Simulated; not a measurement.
## C2H2F4: geometry relaxation

- system: C2H2F4, SMILES FCC(F)(F)F
- method: RKS B2PLYP/def2-TZVPP

Figures and captions count atoms from 1; the log counts them from 0 in places.

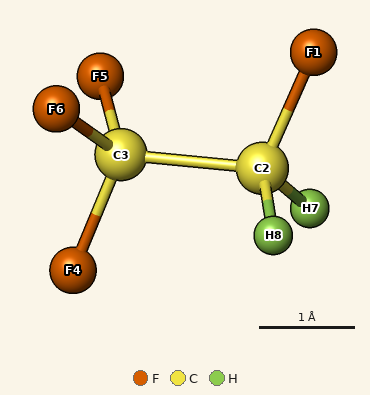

**Figure 1.** The structure as given in the input (ball-and-stick view, seen at a tilt; atoms are numbered from 1 in the order of the input). Bond lengths as drawn: C–C 1.53 Å, C–F 1.35 to 1.37 Å and C–H 1.11 Å.

### Input file
```yaml
crystal:
  periodic: [false, false, false]
  atoms:
    - { symbol: F, position_ang: [1.86191165, 0.09459137, -0.71590707] }
    - { symbol: C, position_ang: [1.12309784, -0.34633345, 0.35263079] }
    - { symbol: C, position_ang: [-0.35273437, -0.02219305, 0.14343081] }
    - { symbol: F, position_ang: [-1.05601861, -0.46915091, 1.21147595] }
    - { symbol: F, position_ang: [-0.84091706, -0.61797612, -0.96252509] }
    - { symbol: F, position_ang: [-0.55932941, 1.30442852, 0.02737427] }
    - { symbol: H, position_ang: [1.22475275, -1.44748071, 0.46632728] }
    - { symbol: H, position_ang: [1.4595072, 0.15105436, 1.28817306] }
basis:
  gaussian: { orbitals: def2-TZVPP }
hamiltonian:
  xc: { name: B2PLYP }
relax:
  f_tol: 0.002
  max_steps: 150
```

Hardware: 4 threads of Intel Xeon @ 2.50GHz (Skylake/Cascade Lake), 189 GiB of memory available, shared host.

Command:
```bash
dft run input.yaml --threads 4 --pin off --max-ram 10240MiB --backend cpu --events-out ev --progress --plain --runs-dir out
```

### The program's output
```
The last accepted step is kept in [file] (removed where the run ends without a failure and the disk answers)
Engine: dft, x86_64-unknown-linux-gnu
Functional definition: B2PLYP
  parameter a = 0.53
  parameter c = 0.27
  exchange = (1 - a)*b88_x + a*exact_x
  correlation = (1 - c)*lyp_c + c*(mp2_os + mp2_ss)
1502 factors; integrals over basis functions are off by at most 3.0e-4 eV
mean field evaluation 1: about -12957.6430 eV, gradient 4.5e1 eV
mean field evaluation 2: about -12957.8818 eV, gradient 4.5e1 eV
mean field evaluation 4: about -12960.7901 eV, gradient 3.5e0 eV
mean field evaluation 8: about -12960.8228 eV, gradient 1.1e-1 eV
mean field evaluation 16: about -12960.8228 eV, gradient 8.6e-6 eV
mean field -12960.82281626 eV, -476.3014533365 hartree, gradient 3.5e-6 eV, S^2 0.000000; 0 other end points of the search recorded, 0 dependent functions left out
6 core orbitals not correlated: weight in the atoms' cores, before any rotation towards them, 1.000 or more for the frozen orbitals, at most 0.000 for the correlated occupied ones
reference -12960.82293125 eV, -476.3014575620 hartree; 19, 19 occupied and 189, 189 virtual orbitals, 1502 factors
second order -42.52561999 eV of doubles, -0.00000000 eV of singles
the calculation of the forces begins
relax step   1: F+E_penalty+E_count = -12972.30473366 eV  Δ(F+E_penalty+E_count) = +0.000e0 eV  max|allowed force component| = 7.942e-1 eV/Å  Δτ_max = 0.0000 Å  (39 SCF iters, accepted)
these checks for a lower state are left out or cut short: starts, cluster_reference, orbital_swaps, neighbouring_geometries, increment
1502 factors; integrals over basis functions are off by at most 2.9e-4 eV
mean field -12960.87043966 eV, -476.3032034641 hartree, gradient 1.7e-6 eV, S^2 0.000000; 0 other end points of the search recorded, 0 dependent functions left out
6 core orbitals not correlated: weight in the atoms' cores, before any rotation towards them, 1.000 or more for the frozen orbitals, at most 0.000 for the correlated occupied ones
reference -12960.87055391 eV, -476.3032076624 hartree; 19, 19 occupied and 189, 189 virtual orbitals, 1502 factors
second order -42.44884481 eV of doubles, -0.00000000 eV of singles
the calculation of the forces begins
mean field evaluation 32: about -12960.8704 eV, gradient 1.7e-6 eV
relax step   2: F+E_penalty+E_count = -12972.33162776 eV  Δ(F+E_penalty+E_count) = -2.689e-2 eV  max|allowed force component| = 3.092e-1 eV/Å  Δτ_max = 0.0133 Å  (50 SCF iters, accepted)
these checks for a lower state are left out or cut short: starts, cluster_reference, orbital_swaps, neighbouring_geometries, increment
1502 factors; integrals over basis functions are off by at most 2.8e-4 eV
mean field -12960.88391753 eV, -476.3036987665 hartree, gradient 1.7e-6 eV, S^2 0.000000; 0 other end points of the search recorded, 0 dependent functions left out
6 core orbitals not correlated: weight in the atoms' cores, before any rotation towards them, 1.000 or more for the frozen orbitals, at most 0.000 for the correlated occupied ones
reference -12960.88403143 eV, -476.3037029523 hartree; 19, 19 occupied and 189, 189 virtual orbitals, 1502 factors
second order -42.41218712 eV of doubles, -0.00000000 eV of singles
the calculation of the forces begins
relax step   3: F+E_penalty+E_count = -12972.33520805 eV  Δ(F+E_penalty+E_count) = -3.580e-3 eV  max|allowed force component| = 3.965e-2 eV/Å  Δτ_max = 0.0071 Å  (49 SCF iters, accepted)
these checks for a lower state are left out or cut short: starts, cluster_reference, orbital_swaps, neighbouring_geometries, increment
1502 factors; integrals over basis functions are off by at most 2.8e-4 eV
mean field -12960.88378372 eV, -476.3036938491 hartree, gradient 1.7e-6 eV, S^2 0.000000; 0 other end points of the search recorded, 0 dependent functions left out
6 core orbitals not correlated: weight in the atoms' cores, before any rotation towards them, 1.000 or more for the frozen orbitals, at most 0.000 for the correlated occupied ones
reference -12960.88389762 eV, -476.3036980351 hartree; 19, 19 occupied and 189, 189 virtual orbitals, 1502 factors
second order -42.41294084 eV of doubles, -0.00000000 eV of singles
the calculation of the forces begins
relax step   4: F+E_penalty+E_count = -12972.33527775 eV  Δ(F+E_penalty+E_count) = -6.969e-5 eV  max|allowed force component| = 1.287e-2 eV/Å  Δτ_max = 0.0013 Å  (49 SCF iters, accepted)
these checks for a lower state are left out or cut short: starts, cluster_reference, orbital_swaps, neighbouring_geometries, increment
1502 factors; integrals over basis functions are off by at most 2.8e-4 eV
mean field -12960.88339613 eV, -476.3036796056 hartree, gradient 1.7e-6 eV, S^2 0.000000; 0 other end points of the search recorded, 0 dependent functions left out
6 core orbitals not correlated: weight in the atoms' cores, before any rotation towards them, 1.000 or more for the frozen orbitals, at most 0.000 for the correlated occupied ones
reference -12960.88351004 eV, -476.3036837918 hartree; 19, 19 occupied and 189, 189 virtual orbitals, 1502 factors
second order -42.41441717 eV of doubles, -0.00000000 eV of singles
the calculation of the forces begins
mean field evaluation 64: about -12960.5875 eV, gradient 1.3e0 eV
relax step   5: F+E_penalty+E_count = -12972.33528877 eV  Δ(F+E_penalty+E_count) = -1.102e-5 eV  max|allowed force component| = 2.341e-3 eV/Å  Δτ_max = 0.0011 Å  (50 SCF iters, accepted)
these checks for a lower state are left out or cut short: starts, cluster_reference, orbital_swaps, neighbouring_geometries, increment
1502 factors; integrals over basis functions are off by at most 2.8e-4 eV
mean field -12960.88343413 eV, -476.3036810021 hartree, gradient 1.7e-6 eV, S^2 0.000000; 0 other end points of the search recorded, 0 dependent functions left out
6 core orbitals not correlated: weight in the atoms' cores, before any rotation towards them, 1.000 or more for the frozen orbitals, at most 0.000 for the correlated occupied ones
reference -12960.88354805 eV, -476.3036851883 hartree; 19, 19 occupied and 189, 189 virtual orbitals, 1502 factors
second order -42.41427800 eV of doubles, -0.00000000 eV of singles
the calculation of the forces begins
relax step   6: F+E_penalty+E_count = -12972.33528919 eV  Δ(F+E_penalty+E_count) = -4.248e-7 eV  max|allowed force component| = 8.092e-4 eV/Å  Δτ_max = 0.0002 Å  (50 SCF iters, accepted)
1502 factors; integrals over basis functions are off by at most 2.8e-4 eV
mean field evaluation 96: about -12960.8834 eV, gradient 1.2e-3 eV
```

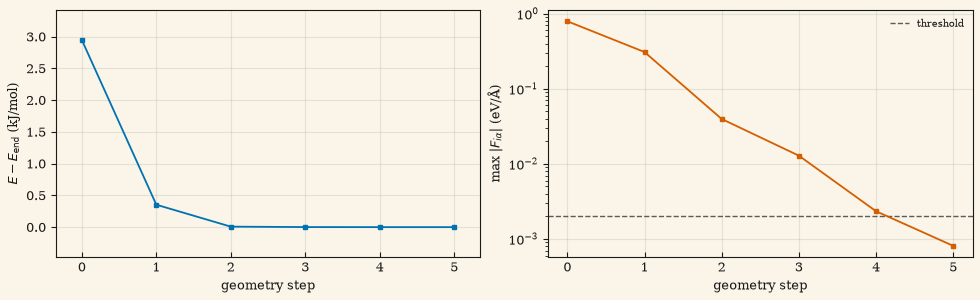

**Figure 2.** Progress of the relaxation, step by step (the first geometry is step 0 here and step 1 in the log).

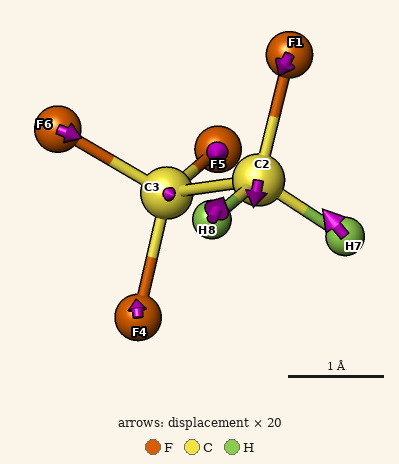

**Figure 3.** The starting structure with the displacements as pink arrows, magnified 20 times (ball-and-stick view, seen at a tilt). The two geometries are laid on each other by the best rigid fit. Over 5 geometry steps the energy falls by 2.95 kJ/mol. Largest force component: 0.79 eV/Å at the start, 0.00081 eV/Å at the end. The largest moves after the best rigid fit, 0.019 Å, are those of H7 and H8. By element the largest moves are H 0.019 Å, C 0.015 Å, F 0.014 Å. Distances before and after: C2–H7 1.112 → 1.087 Å, C2–C3 1.525 → 1.515 Å, C3–F5 1.348 → 1.338 Å, C3–F4 1.355 → 1.345 Å. (Atoms are counted from 1 in the order of the input.)

```
mean field -12960.88343413 eV, -476.3036810021 hartree, gradient 1.7e-6 eV, S^2 0.000000; 1 other end points of the search recorded, 0 dependent functions left out
6 core orbitals not correlated: weight in the atoms' cores, before any rotation towards them, 1.000 or more for the frozen orbitals, at most 0.000 for the correlated occupied ones
reference -12960.88354805 eV, -476.3036851883 hartree; 19, 19 occupied and 189, 189 virtual orbitals, 1502 factors
second order -42.41427800 eV of doubles, -0.00000000 eV of singles
the calculation of the forces begins
Total energy: -12972.33540311 eV, -476.7245330994 hartree
Atom 0 at     1.851414     0.091999    -0.707212 Å, force    -0.000049     0.000130    -0.000118 eV/Å
Atom 1 at     1.115898    -0.351728     0.365105 Å, force     0.000554     0.000216    -0.000594 eV/Å
Atom 2 at    -0.347321    -0.024483     0.146151 Å, force    -0.000309    -0.000320     0.000809 eV/Å
Atom 3 at    -1.055411    -0.464208     1.202239 Å, force    -0.000151     0.000330    -0.000540 eV/Å
Atom 4 at    -0.831972    -0.614532    -0.952349 Å, force     0.000061    -0.000145     0.000073 eV/Å
Atom 5 at    -0.552377     1.292336     0.029098 Å, force     0.000129    -0.000032     0.000056 eV/Å
Atom 6 at     1.224366    -1.429725     0.458365 Å, force    -0.000087     0.000064     0.000195 eV/Å
Atom 7 at     1.455672     0.147281     1.269584 Å, force    -0.000148    -0.000242     0.000118 eV/Å
Dipole moment:     0.207083    -0.192526     0.315215 e Å
```

### Trajectory as extended XYZ (Å, eV, eV/Å), 6 frames, from step=1 to step=6
```
8
Properties=species:S:1:pos:R:3:forces:R:3 step=1 energy=-12972.30473
F     1.8619    0.0946   -0.7159   -0.0957  -0.0498   0.1242
C     1.1231   -0.3463    0.3526   -0.0366  -0.4023   0.7942
C    -0.3527   -0.0222    0.1434    0.0126   0.0367  -0.0829
F    -1.0560   -0.4692    1.2115    0.2220   0.1823  -0.4164
F    -0.8409   -0.6180   -0.9625    0.1046   0.2393   0.4157
F    -0.5593    1.3044    0.0274   -0.0019  -0.4860   0.0404
H     1.2248   -1.4475    0.4663   -0.0289   0.7392  -0.1810
H     1.4595    0.1511    1.2882   -0.1761  -0.2595  -0.6941
8
Properties=species:S:1:pos:R:3:forces:R:3 step=2 energy=-12972.33163
F     1.8550    0.0916   -0.7081    0.0354   0.0167  -0.0423
C     1.1198   -0.3499    0.3604   -0.0916  -0.1453   0.3092
C    -0.3481   -0.0234    0.1443   -0.0614   0.0192  -0.0248
F    -1.0537   -0.4661    1.2051    0.0827   0.0616  -0.1427
F    -0.8374   -0.6152   -0.9564    0.0741   0.0934   0.1672
F    -0.5571    1.2972    0.0282    0.0308  -0.2002   0.0146
H     1.2247   -1.4349    0.4619   -0.0122   0.2321  -0.0611
H     1.4570    0.1476    1.2756   -0.0579  -0.0774  -0.2200
8
Properties=species:S:1:pos:R:3:forces:R:3 step=3 energy=-12972.33521
F     1.8531    0.0914   -0.7069    0.0096   0.0086  -0.0192
C     1.1167   -0.3511    0.3637   -0.0397  -0.0101   0.0311
C    -0.3469   -0.0245    0.1461   -0.0037   0.0081  -0.0161
F    -1.0537   -0.4648    1.2027    0.0024   0.0002  -0.0009
F    -0.8325   -0.6142   -0.9522    0.0002  -0.0052  -0.0005
F    -0.5531    1.2922    0.0292    0.0015   0.0038   0.0036
H     1.2228   -1.4287    0.4591    0.0123  -0.0200  -0.0080
H     1.4539    0.1467    1.2692    0.0173   0.0146   0.0100
8
Properties=species:S:1:pos:R:3:forces:R:3 step=4 energy=-12972.33528
F     1.8520    0.0917   -0.7070    0.0073   0.0044  -0.0104
C     1.1161   -0.3515    0.3647   -0.0129  -0.0041   0.0117
C    -0.3472   -0.0244    0.1459    0.0008   0.0010  -0.0026
F    -1.0543   -0.4645    1.2023   -0.0058  -0.0014   0.0045
F    -0.8324   -0.6143   -0.9524    0.0017  -0.0021  -0.0013
F    -0.5529    1.2923    0.0291    0.0024   0.0019   0.0006
H     1.2238   -1.4295    0.4587    0.0028  -0.0033  -0.0031
H     1.4551    0.1471    1.2696    0.0037   0.0036   0.0005
8
Properties=species:S:1:pos:R:3:forces:R:3 step=5 energy=-12972.33529
F     1.8516    0.0919   -0.7072   -0.0023  -0.0005   0.0017
C     1.1159   -0.3517    0.3651    0.0023  -0.0002  -0.0003
C    -0.3473   -0.0245    0.1461   -0.0001  -0.0003   0.0007
F    -1.0553   -0.4643    1.2023    0.0000   0.0006  -0.0010
F    -0.8321   -0.6145   -0.9524    0.0001  -0.0010  -0.0003
F    -0.5525    1.2923    0.0291    0.0004   0.0007   0.0005
H     1.2243   -1.4297    0.4584   -0.0001   0.0011  -0.0002
H     1.4556    0.1473    1.2696   -0.0004  -0.0004  -0.0009
8
Properties=species:S:1:pos:R:3:forces:R:3 step=6 energy=-12972.33529
F     1.8514    0.0920   -0.7072    0.0000   0.0001  -0.0001
C     1.1159   -0.3517    0.3651    0.0006   0.0002  -0.0006
C    -0.3473   -0.0245    0.1462   -0.0003  -0.0003   0.0008
F    -1.0554   -0.4642    1.2022   -0.0002   0.0003  -0.0005
F    -0.8320   -0.6145   -0.9523    0.0001  -0.0001   0.0001
F    -0.5524    1.2923    0.0291    0.0001   0.0000   0.0001
H     1.2244   -1.4297    0.4584   -0.0001   0.0001   0.0002
H     1.4557    0.1473    1.2696   -0.0001  -0.0002   0.0001
```

### Key numbers

| quantity | value |
| --- | --- |
| outcome | converged |
| total energy | −12972.3354 eV |
| mean-field energy | −12960.8835 eV |
| SCF solution under orbital rotations | stable |
| largest force (length of the vector) at the end | 0.001 eV/Å |
| wall time | 2.7 min (CPU time 9.8 min) |
| peak memory | 0.78 GiB |
